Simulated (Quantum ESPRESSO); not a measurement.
**ScCl: relaxation of cell and atoms**

ScCl (F-43m, 2 atoms in the cell), set up with Kohn-Sham DFT of a periodic cell, WC, PseudoDojo 0.4.1 SR PBEsol standard (Quantum ESPRESSO 7.5).

The structure was made by swapping elements on the sites of another compound; it need not be a known phase.

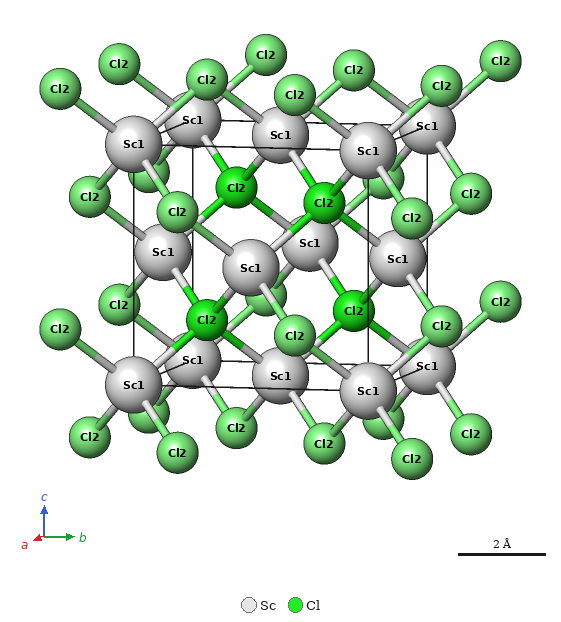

**Figure 1.** The input geometry (ball-and-stick view of the cell 4 times as large as that of the calculation, set on its symmetry axes, seen slightly off an axis; neighbours outside the cell are drawn fainter; atoms are numbered from 1 in the order of the input). An atom can appear more than once, as a periodic image. Near neighbours in the periodic cell (some may lie outside the picture): Sc has 4 Cl at 2.41 Å; Cl has 4 Sc at 2.41 Å.

## Input file
```
&CONTROL
  calculation = 'vc-relax'
  prefix = 'pwscf'
  outdir = './tmp'
  pseudo_dir = './pseudo'
  tprnfor = .true.
  tstress = .true.
  disk_io = 'low'
  nstep = 30
  forc_conv_thr = 0.0004
  etot_conv_thr = 1d-05
/
&SYSTEM
  ibrav = 0
  nat = 2
  ntyp = 2
  ecutwfc = 78
  nbnd = 15
  input_dft = 'wc'
  occupations = 'smearing'
  smearing = 'gaussian'
  degauss = 0.00367493
  nspin = 2
  noncolin = .true.
/
&ELECTRONS
  conv_thr = 4d-10
  electron_maxstep = 75
  mixing_beta = 0.5
/
&IONS
  ion_dynamics = 'bfgs'
/
&CELL
  cell_dynamics = 'bfgs'
  press = 0
  press_conv_thr = 0.3
/
ATOMIC_SPECIES
Sc    44.9559 Sc.upf
Cl    35.4500 Cl.upf
CELL_PARAMETERS angstrom
   0.0000000000    2.7871476200    2.7871476200
   2.7871476200    0.0000000000    2.7871476200
   2.7871476200    2.7871476200    0.0000000000
ATOMIC_POSITIONS crystal
Sc     0.0000000000    0.0000000000    0.0000000000
Cl     0.2500000000    0.2500000000    0.2500000000
K_POINTS automatic
8 8 8 0 0 0
```

Run as:
```bash
OMP_NUM_THREADS=1 pw.x -in pw.in > pw.out
```

## Output
```
This program is part of the open-source Quantum ESPRESSO suite
     for quantum simulation of materials; please cite
         "P. Giannozzi et al., J. Phys.:Condens. Matter 21 395502 (2009);
         "P. Giannozzi et al., J. Phys.:Condens. Matter 29 465901 (2017);
         "P. Giannozzi et al., J. Chem. Phys. 152 154105 (2020);
          URL
     in publications or presentations arising from this work. More details at

 %%%%%%%%%%%%%%%%%%%%%%%%%%%%%%%%%%%%%%%%%%%%%%%%%%%%%%%%%%%%%%%%%%%%%%%%%%%%%%
     Error in routine iosys (1):
     noncolin .and. nspin==2 are conflicting flags
 %%%%%%%%%%%%%%%%%%%%%%%%%%%%%%%%%%%%%%%%%%%%%%%%%%%%%%%%%%%%%%%%%%%%%%%%%%%%%%

     stopping ...
```

## Outcome

| quantity | value |
| --- | --- |
| outcome | refused by the program |
| space group (tolerance 0.01 Å) | F-43m (216) |
| hardware | 1 thread of Intel Xeon (Sapphire Rapids), 16 GiB of memory available, shared host |

Some settings of this run were drawn to be unusual or wrong (nspin set to 2; noncolin set to true). The program refused the input: “iosys (1): noncolin .and. nspin==2 are conflicting flags”

The WC cell relaxation behind this (2 atoms in its input) lasted 0.03 s of wall time on one thread of Intel Xeon Platinum 8488C (Sapphire Rapids). The machine was shared with other jobs.
